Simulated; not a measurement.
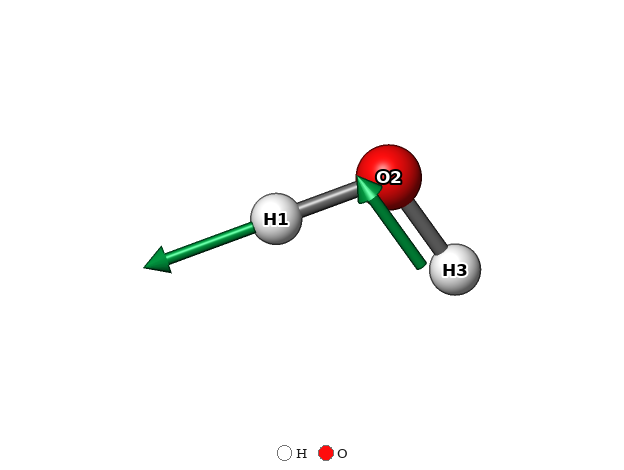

The arrows show one normal mode. Harmonic vibrations computed with RKS PBE0-D4/def2-TZVP at a stationary point of the same level.

**What kind of motion is it?**

Mostly out-of-phase stretching of 2 O–H bonds.

**Estimate its harmonic wavenumber.**

3959 cm⁻¹; it is mode 3 of 3 counted from the lowest.

Timing: the PBE0-D4/def2-TZVP vibrational analysis behind this (3 atoms in its input) needed 1 s on 2 threads of Arm Neoverse V1. The host was shared with other jobs. The program was a development build.
